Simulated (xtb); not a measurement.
# Geometry relaxation of CH$_{3}$GaO$_{2}$Se (part 1 of 3)

The run: geometry relaxation of CH$_{3}$GaO$_{2}$Se. Method and program: GFN2-xTB (xtb 6.7.1).

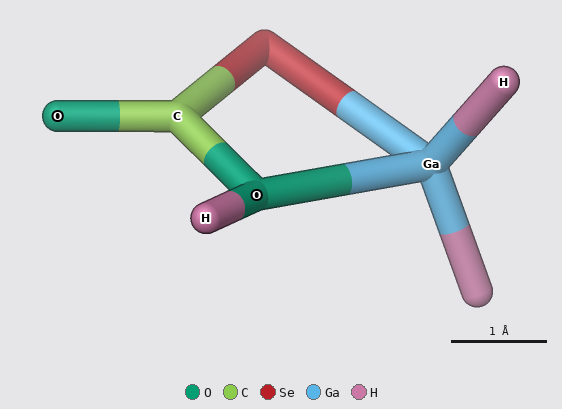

Figure 1. The input geometry (stick view, seen at a tilt). Sticks mark near contacts. Bond lengths as drawn: C–O 1.27 to 1.44 Å, C–Se 1.88 Å, Ga–H 1.49 to 1.54 Å, Ga–O 2.14 Å, Ga–Se 2.48 Å and H–O 1.00 Å.

**Input file (start.xyz)**
```
8

O     -1.99707000     0.58780000     1.46653000
C     -1.08066000     0.49250000     0.59652000
O      0.05026000    -0.36920000     0.85328000
Se    -1.14570000     1.12741000    -1.17356000
Ga     0.94872000    -0.20565000    -1.08591000
H      0.07691000    -0.55141000     1.83579000
H      2.19636000     0.63309000    -0.75199000
H      1.04456000    -1.58754000    -1.62501000
```

**File input.inp**
```
$opt
   hessian=lindh-d2
$end
```

Run on 1 thread of Intel Xeon @ 2.50GHz (Skylake/Cascade Lake), 189 GiB of memory available, shared host.

Launch command:
```bash
xtb --chrg 0 -u 0 -I input.inp --gfn 2 -o tight --parallel 1 -- start.xyz | tee start.out
```

**Log**
```
* xtb version 6.7.1
   ID    Z sym.   atoms
    1    8 O      1, 3
    2    6 C      2
    3   34 Se     4
    4   31 Ga     5
    5    1 H      6-8

           -------------------------------------------------
          |                Calculation Setup                |
           -------------------------------------------------

          program call               : xtb --chrg 0 -u 0 -I input.inp --gfn 2 -o tight --parallel 1 -- start.xyz
          coordinate file            : start.xyz
          omp threads                :                     1

           -------------------------------------------------
          |                 G F N 2 - x T B                 |
           -------------------------------------------------

      * Hamiltonian:
        H0-scaling (s, p, d)           1.850000    2.230000    2.230000
        zeta-weighting                 0.500000
      * Dispersion:
        s8                             2.700000
        a1                             0.520000
        a2                             5.000000
        s9                             5.000000
      * Repulsion:
        kExp                           1.500000    1.000000
        rExp                           1.000000
      * Coulomb:
        alpha                          2.000000
        third order                    shell-resolved
        anisotropic                    true
        a3                             3.000000
        a5                             4.000000
        cn-shift                       1.200000
        cn-exp                         4.000000
        max-rad                        5.000000

          ...................................................
          :                      SETUP                      :
          :.................................................:
          :  # basis functions                  35          :
          :  # atomic orbitals                  33          :
          :  # shells                           15          :
          :  # electrons                        28          :
          :  max. iterations                   250          :
          :  Hamiltonian                  GFN2-xTB          :
          :  restarted?                      false          :
          :  GBSA solvation                  false          :
          :  PC potential                    false          :
          :  electronic temp.          300.0000000     K    :
          :  accuracy                    1.0000000          :
          :  -> integral cutoff          0.2500000E+02      :
          :  -> integral neglect         0.1000000E-07      :
          :  -> SCF convergence          0.1000000E-05 Eh   :
          :  -> wf. convergence          0.1000000E-03 e    :
          :  Broyden damping             0.4000000          :
          :  net charge                          0          :
          :  unpaired electrons                  0          :
          ...................................................

 iter      E             dE          RMSdq      gap      omega  full diag
   1    -16.1450975 -0.161451E+02  0.107E+01    4.54       0.0  T
   2    -16.2262602 -0.811628E-01  0.826E+00    2.75       1.0  T
   3    -16.2341096 -0.784940E-02  0.456E+00    3.40       1.0  T
   4    -16.2555137 -0.214041E-01  0.134E+00    2.86       1.0  T
   5    -16.2570597 -0.154595E-02  0.426E-01    3.03       1.0  T
   6    -16.2571106 -0.509077E-04  0.169E-01    2.99       1.0  T
   7    -16.2571209 -0.102589E-04  0.976E-02    3.01       1.0  T
   8    -16.2571240 -0.314107E-05  0.287E-02    3.00       1.2  T
   9    -16.2571246 -0.568781E-06  0.115E-02    3.00       3.1  T
  10    -16.2571247 -0.102509E-06  0.254E-03    3.00      13.9  T
  11    -16.2571247 -0.114709E-08  0.142E-03    3.00      24.8  T
  12    -16.2571247 -0.159206E-08  0.381E-04    3.00      92.8  T
  13    -16.2571247 -0.233559E-09  0.118E-04    3.00     299.5  T

   *** convergence criteria satisfied after 13 iterations ***

         #    Occupation            Energy/Eh            Energy/eV
      -------------------------------------------------------------
         1        2.0000           -0.7905858             -21.5129
       ...           ...                  ...                  ...
         8        2.0000           -0.5721170             -15.5681
         9        2.0000           -0.5310616             -14.4509
        10        2.0000           -0.5218788             -14.2010
        11        2.0000           -0.4574950             -12.4491
        12        2.0000           -0.4468076             -12.1583
        13        2.0000           -0.4199990             -11.4288
        14        2.0000           -0.4134841             -11.2515 (HOMO)
        15                         -0.3033428              -8.2544 (LUMO)
        16                         -0.2450033              -6.6669
        17                         -0.2058808              -5.6023
        18                         -0.1638781              -4.4594
        19                         -0.1261749              -3.4334
       ...                                ...                  ...
        33                          1.3287362              36.1568
      -------------------------------------------------------------
                  HL-Gap            0.1101413 Eh            2.9971 eV
             Fermi-level           -0.3584135 Eh           -9.7529 eV

 SCC (total)                   0 d,  0 h,  0 min,  0.015 sec
 SCC setup                      ...        0 min,  0.000 sec (  0.868%)
 Dispersion                     ...        0 min,  0.000 sec (  0.337%)
 classical contributions        ...        0 min,  0.000 sec (  0.141%)
 integral evaluation            ...        0 min,  0.002 sec ( 13.955%)
 iterations                     ...        0 min,  0.008 sec ( 52.938%)
 molecular gradient             ...        0 min,  0.005 sec ( 30.522%)
 printout                       ...        0 min,  0.000 sec (  1.120%)

         :::::::::::::::::::::::::::::::::::::::::::::::::::::
         ::                     SUMMARY                     ::
         :::::::::::::::::::::::::::::::::::::::::::::::::::::
         :: total energy             -16.195672361781 Eh    ::
         :: gradient norm              0.140746374185 Eh/a0 ::
         :: HOMO-LUMO gap              2.997096790448 eV    ::
         ::.................................................::
         :: SCC energy               -16.257121679626 Eh    ::
         :: -> isotropic ES            0.056031697580 Eh    ::
         :: -> anisotropic ES          0.004588728264 Eh    ::
         :: -> anisotropic XC         -0.000317746263 Eh    ::
         :: -> dispersion             -0.005909495982 Eh    ::
         :: repulsion energy           0.061449317844 Eh    ::
         :: add. restraining           0.000000000000 Eh    ::
         :: total charge              -0.000000000000 e     ::
         :::::::::::::::::::::::::::::::::::::::::::::::::::::

      -----------------------------------------------------------
     |                   =====================                   |
     |                        A N C O P T                        |
     |                   =====================                   |
     |               Approximate Normal Coordinate               |
     |                Rational Function Optimizer                |
      -----------------------------------------------------------
      -----------------------------------------------------------
     |                   =====================                   |
     |                        A N C O P T                        |
     |                   =====================                   |
     |               Approximate Normal Coordinate               |
     |                Rational Function Optimizer                |
      -----------------------------------------------------------

          ...................................................
          :                      SETUP                      :
          :.................................................:
          :   optimization level             tight          :
          :   max. optcycles                   200          :
          :   ANC micro-cycles                  20          :
          :   degrees of freedom                18          :
          :.................................................:
          :   RF solver                   davidson          :
          :   write xtbopt.log                true          :
          :   linear?                        false          :
          :   energy convergence         0.1000000E-05 Eh   :
          :   grad. convergence          0.8000000E-03 Eh/α :
          :   maxmium RF displ.          1.0000000          :
          :   Hlow (freq-cutoff)         0.1000000E-01      :
          :   Hmax (freq-cutoff)         5.0000000          :
          :   S6 in model hess.         20.0000000          :
          ...................................................

generating ANC from exact Hessian ...
Using Lindh-Hessian
 Shifting diagonal of input Hessian by    9.1940360235356049E-003
 Lowest  eigenvalues of input Hessian
    0.000000    0.000000    0.000000    0.000000    0.000000    0.000000
    0.010000    0.010734    0.012430    0.014568    0.019042    0.036044
    0.047723    0.062792    0.081442    0.099088    0.137031    0.245829
 Highest eigenvalues
    0.323265    0.528214    0.551598    1.041873    1.356495    1.869909

........................................................................
.............................. CYCLE    1 ..............................
........................................................................

 iter      E             dE          RMSdq      gap      omega  full diag
   1    -16.2571247 -0.162571E+02  0.294E-05    3.00       0.0  T
   2    -16.2571247 -0.202505E-12  0.182E-05    3.00    1946.9  T
   3    -16.2571247 -0.248690E-13  0.965E-06    3.00    3664.2  T
     SCC iter.                  ...        0 min,  0.002 sec
     gradient                   ...        0 min,  0.004 sec
 * total energy  :   -16.1956724 Eh     change       -0.9134027E-11 Eh
   gradient norm :     0.1407472 Eh/α   predicted     0.0000000E+00 (-100.00%)
   displ. norm   :     0.3202642 α      lambda       -0.2189763E-01
   maximum displ.:     0.2071518 α      in ANC's #6, #8, #9, ...

........................................................................
.............................. CYCLE    2 ..............................
........................................................................

 iter      E             dE          RMSdq      gap      omega  full diag
   1    -16.2799068 -0.162799E+02  0.126E+00    3.48       0.0  T
   2    -16.2808379 -0.931162E-03  0.786E-01    3.26       1.0  T
   3    -16.2809205 -0.825537E-04  0.380E-01    3.34       1.0  T
   4    -16.2809948 -0.742702E-04  0.158E-01    3.29       1.0  T
   5    -16.2810359 -0.411033E-04  0.552E-02    3.30       1.0  T
   6    -16.2810363 -0.430397E-06  0.227E-02    3.31       1.6  T
   7    -16.2810363 -0.296692E-07  0.461E-03    3.31       7.7  T
   8    -16.2810363 -0.215188E-07  0.208E-03    3.31      17.0  T
   9    -16.2810363 -0.243464E-09  0.480E-04    3.31      73.7  T
  10    -16.2810363 -0.710294E-10  0.178E-04    3.31     198.8  T
     SCC iter.                  ...        0 min,  0.007 sec
     gradient                   ...        0 min,  0.005 sec
 * total energy  :   -16.2059975 Eh     change       -0.1032513E-01 Eh
   gradient norm :     0.0648893 Eh/α   predicted    -0.1207182E-01 (  16.92%)
   displ. norm   :     0.4061070 α      lambda       -0.1677300E-01
   maximum displ.:     0.3278634 α      in ANC's #6, #2, #15, ...

........................................................................
.............................. CYCLE    3 ..............................
........................................................................

 iter      E             dE          RMSdq      gap      omega  full diag
   1    -16.3109432 -0.163109E+02  0.205E+00    4.29       0.0  T
   2    -16.3140264 -0.308318E-02  0.134E+00    3.85       1.0  T
   3    -16.3141706 -0.144232E-03  0.572E-01    3.92       1.0  T
   4    -16.3142986 -0.128013E-03  0.187E-01    3.86       1.0  T
   5    -16.3143178 -0.191814E-04  0.792E-02    3.88       1.0  T
   6    -16.3143202 -0.239640E-05  0.205E-02    3.88       1.7  T
   7    -16.3143202  0.122675E-07  0.114E-02    3.88       3.1  T
   8    -16.3143202 -0.439913E-07  0.218E-03    3.88      16.2  T
   9    -16.3143202 -0.577081E-09  0.104E-03    3.88      34.1  T
  10    -16.3143202 -0.134580E-09  0.277E-04    3.88     127.6  T
  11    -16.3143202 -0.152340E-10  0.616E-05    3.88     573.8  T
     SCC iter.                  ...        0 min,  0.006 sec
     gradient                   ...        0 min,  0.005 sec
 * total energy  :   -16.1974370 Eh     change        0.8560471E-02 Eh
   gradient norm :     0.1837262 Eh/α   predicted    -0.9769631E-02 (-214.12%)
   displ. norm   :     0.1922552 α      lambda       -0.2182460E-01
   maximum displ.:     0.0948693 α      in ANC's #6, #15, #7, ...
```

Cost: the xtb run behind this (8 atoms in its input) took 0.23 s (wall time) on one thread of Intel Xeon at 2.5 GHz (Skylake/Cascade Lake). The machine was shared, so the time is rough.
